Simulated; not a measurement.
**C3H7: rigid torsion scan in Python**

Aim: a rigid torsion scan, for C3H7, run from a script. SMILES: C[CH]C.

Program: an electronic-structure code through its Python package. Level of theory: Hartree-Fock/6-31G*. These are calculated values, not measurements.

## 1. The structure

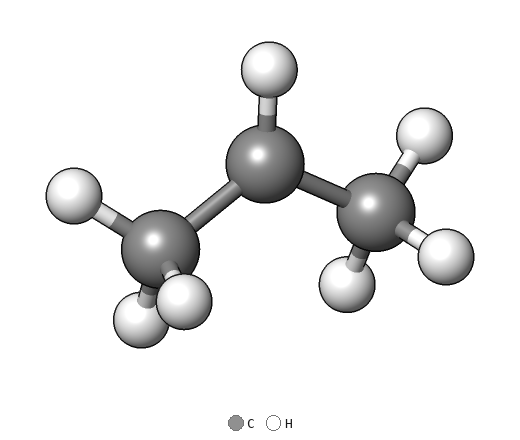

The structure that the script starts from, seen from a chosen angle (carbon grey, hydrogen white).

No structure file is read: the coordinates are typed or built in the script.

## 2. Script

torsion_c3h7.py

```python
"""Rigid torsion scan of C3H7."""

import warnings

import dft as az
from ase import Atoms

BASIS_SET = "6-31G*"
FUNCTIONAL = "hf"
FMAX = 0.02

warnings.simplefilter("ignore", az.DeckWarning)

atoms = Atoms(["C", "C", "C", "H", "H", "H", "H", "H", "H", "H"], positions=[
    (-0.68107, 0.76527, -0.79256),
    (0.44628, -0.09705, -0.37867),
    (0.4533, -0.77061, 0.93738),
    (-1.63115, 0.35533, -0.44828),
    (-0.71257, 0.87674, -1.8754),
    (-0.59649, 1.77498, -0.36653),
    (1.35393, -0.07751, -0.9566),
    (-0.54702, -1.1143, 1.20321),
    (1.13437, -1.62029, 0.93936),
    (0.78041, -0.09256, 1.7381),
])

# relax first, so that the scan starts from a minimum
first = (
    az.Crystal.molecule_from_ase(atoms).calculation()
    .basis(gaussian=BASIS_SET)
    .functional(FUNCTIONAL)
    .spin("collinear", total=1)
    .relax(force_tolerance=FMAX, max_steps=80)
)
atoms.positions = first.run(threads=1).report["positions_ang"]

start = atoms.get_dihedral(0, 1, 2, 7)
energies = {}
for turn in range(0, 121, 15):
    turned = atoms.copy()
    turned.set_dihedral(0, 1, 2, 7, start + turn, indices=[2, 7, 8, 9])
    job = (
        az.Crystal.molecule_from_ase(turned).calculation()
        .basis(gaussian=BASIS_SET)
        .functional(FUNCTIONAL)
        .spin("collinear", total=1)
    )
    energies[round((start + turn) % 360)] = job.run(threads=1).report["free_energy_ev"]
floor = min(energies.values())
print("dihedral C0-C1-C2-H7 (deg)   E - E(min) (kJ/mol)")
for angle, e in sorted(energies.items()):
    print(f"{angle:8d} {96.485332 * (e - floor):14.3f}  " + "#" * int(30 * (e - floor) / max(max(energies.values()) - floor, 1e-9)))
```

## 3. The run

The run is started by

```sh
$ python torsion_c3h7.py
```

Output:

```text
dihedral C0-C1-C2-H7 (deg)   E - E(min) (kJ/mol)
      47          0.000
      62          0.651  ####
      77          2.249  ##############
      92          3.868  #########################
     107          4.593  ##############################
     122          4.025  ##########################
     137          2.504  ################
     152          0.929  ######
     167          0.236  #
```

Wall time 10 s (1 thread of Arm Neoverse V1, shared host); peak memory 0.18 GiB.

## 4. Path of the relaxation of run 0

The steps of the relaxation:

```csv
step,energy from step 1 (eV),largest force component (eV/Å)
1,0.0000,0.6800
2,-0.0266,0.2959
3,-0.0304,0.0343
4,-0.0311,0.0484
5,-0.0312,0.0037
```

Step 1 is the start.

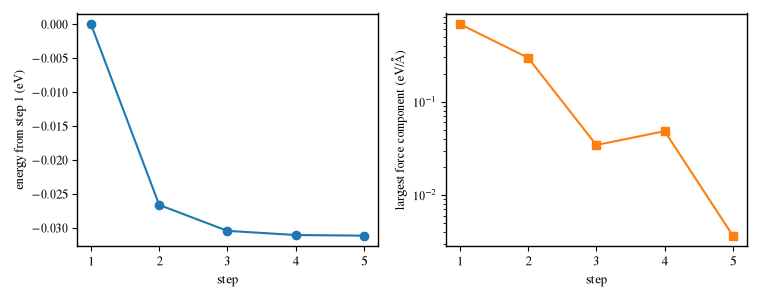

Energy and largest force along the relaxation.

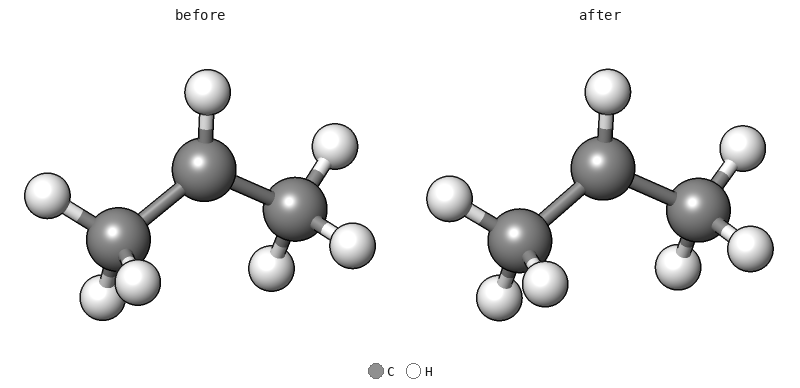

Before and after, at one scale.

Before: Bond lengths: C1–C2 1.478 Å, C2–C3 1.478 Å, C1–H4 1.091 Å, C1–H5 1.089 Å, C1–H6 1.099 Å, C2–H7 1.076 Å, C3–H8 1.091 Å, C3–H9 1.089 Å, C3–H10 1.099 Å. Angles (14 of 15 angles, heavy atoms first): C1–C2–C3 121.2°, C1–C2–H7 118.8°, C3–C2–H7 118.8°, C2–C1–H4 110.9°, C2–C1–H5 111.1°, C2–C1–H6 111.6°, C2–C3–H8 110.9°, C2–C3–H9 111.1°, C2–C3–H10 111.6°, H4–C1–H5 109.1°, H4–C1–H6 106.9°, H5–C1–H6 107.1°, H8–C3–H9 109.1°, H8–C3–H10 106.8°.

After: Bond lengths: C1–C2 1.500 Å, C2–C3 1.500 Å, C1–H4 1.087 Å, C1–H5 1.085 Å, C1–H6 1.092 Å, C2–H7 1.078 Å, C3–H8 1.087 Å, C3–H9 1.085 Å, C3–H10 1.092 Å. Angles (14 of 15 angles, heavy atoms first): C1–C2–C3 120.4°, C1–C2–H7 117.8°, C3–C2–H7 117.9°, C2–C1–H4 111.2°, C2–C1–H5 111.5°, C2–C1–H6 111.7°, C2–C3–H8 111.2°, C2–C3–H9 111.5°, C2–C3–H10 111.7°, H4–C1–H5 108.0°, H4–C1–H6 106.9°, H5–C1–H6 107.3°, H8–C3–H9 108.0°, H8–C3–H10 106.9°.

Run 0 is this relaxation; the runs after it count from 1.

## 5. What each run gave

From the records of these 9 runs:

```
run  turn (°)  energy from run 1 (eV)  <S²>  SCF cycles  CPU time (s)
  1         0                  0.0000  0.76          11          0.52
  2        15                  0.0067  0.76          11           0.5
  3        30                  0.0233  0.76          11          0.52
  4        45                  0.0401  0.76          11           0.5
  5        60                  0.0476  0.76          11          0.51
  6        75                  0.0417  0.76          11          0.52
  7        90                  0.0259  0.76          11          0.52
  8       105                  0.0096  0.76          11          0.51
  9       120                  0.0025  0.76          11          0.49
```

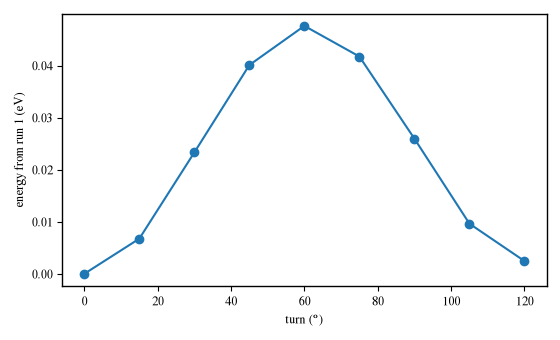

Energy against turn; lines join the points.

## 6. Results

```
              quantity     value
         runs compared         9
       range of energy  0.048 eV
lowest point, turn (°)         0
```

**Reading.** The lowest point lies at a turn of 0°, the highest 0.048 eV (4.6 kJ/mol) above it at 60°. The grid can miss the true lowest and highest points, and the rest of the molecule is held rigid. Run 0: After 4 moves the largest shift is 0.091 Å, of atom 2 (C). The scan is rigid and the energies are electronic, in a modest basis. With rigid groups the curve can differ much from the relaxed path, the start wasn't checked as a minimum of this torsion, and equivalent turns needn't return to the same energy. The species is open-shell (spin multiplicity 2).
